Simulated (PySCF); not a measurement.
**C$_{9}$H$_{14}$O: density, localisation and related maps**

Input file:

```
{"job": {"xc": "wB97X-D", "basis": "pcSseg-1", "solvent": "chloroform", "kind": "nmr", "pop": true}, "charge": 0, "multiplicity": 1}
C      2.856478     0.290915    -0.057247
C      1.699558    -0.218554     0.792784
C      0.541334    -0.747830    -0.053189
C     -0.593757    -1.301685     0.797511
O     -0.491841    -2.004518     1.766466
C     -1.861834    -0.729885     0.202442
C     -1.861501     0.734150     0.692837
C     -0.768204     1.396418    -0.167527
C     -0.207035     0.224410    -0.980405
C     -1.482343    -0.572185    -1.268751
H      3.214508    -0.489291    -0.725489
H      3.682004     0.601534     0.578750
H      2.549079     1.143817    -0.657861
H      1.349710     0.576710     1.452802
H      2.041883    -1.036822     1.429734
H      0.924957    -1.577999    -0.659250
H     -2.766088    -1.282335     0.444847
H     -1.647196     0.793157     1.759863
H     -2.837814     1.186296     0.519518
H     -0.007323     1.892374     0.430717
H     -1.197989     2.140746    -0.838828
H      0.369799     0.528802    -1.852015
H     -2.220341    -0.005166    -1.833517
H     -1.297778    -1.523296    -1.766633
```

Run with:

```sh
OMP_NUM_THREADS=1 python ens_run.py task.json out
```

Geometry: GFN2-xTB.

These are results of wB97X-D/pcSseg-1, SCF density, in a chloroform solvent model, non-relativistic in PySCF, not measurements.

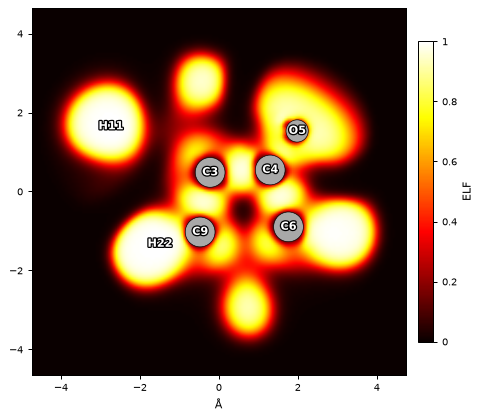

Figure 1. Electron localisation function on the plane of atoms C3, C4 and C6. Grey discs cover the atomic cores.

Interpret the plot.

The section cuts through C, O and H sites. C–O (1.20 Å): the ELF peaks at about 0.85 between the atoms: a multiple bond. C–C (1.51 Å): the ELF peaks at about 0.95 between the atoms: a shared electron pair. C–H (1.09 Å): the ELF climbs to about 1 towards the hydrogen, as it does in any bond to H: an ordinary covalent bond to hydrogen. The ELF also peaks beside O5, away from the bonds: lone-pair regions.

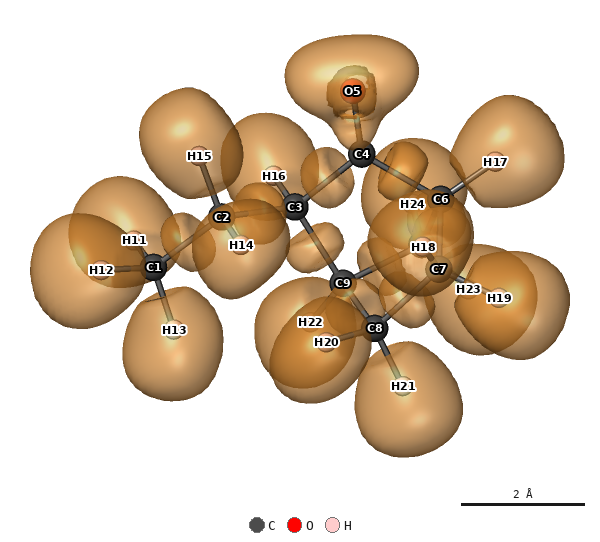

Figure 2. Isosurface of the electron localisation function at 0.75 (orange), seen across its widest extent. Core shells and regions of very low density are left out.

What do the ELF domains correspond to?

At this value the surface marks out ten regions between bonded C–C atoms (shared pairs), 14 regions around hydrogen nuclei and one region on O in which the atom's valence shell and bonds are merged.

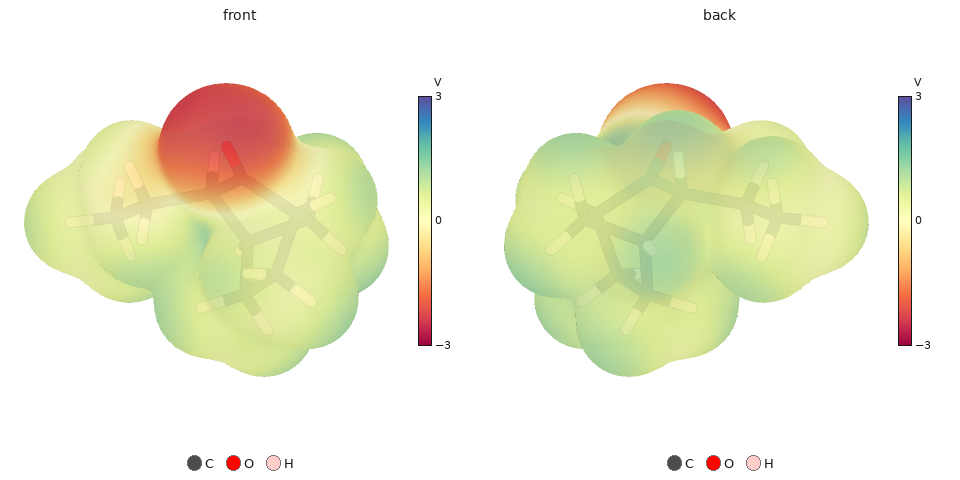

Figure 3. The electrostatic potential painted on the density surface at 0.004 e/bohr³, seen from the front and from behind; red is negative and blue positive.

Describe the electrostatic potential map.

The most negative region (about −2.4 V) lies over O5, the most positive (about +1.3 V) over C4, H16, H22 and H23. O5 is a likely acceptor of a hydrogen bond.

The wB97X-D/pcSseg-1 NMR shielding run behind this (24 atoms in its input) needed 86 s of wall time on one thread of Arm Neoverse V1, with a peak memory of 1.4 GiB. The host was shared with other jobs, which can slow a run.
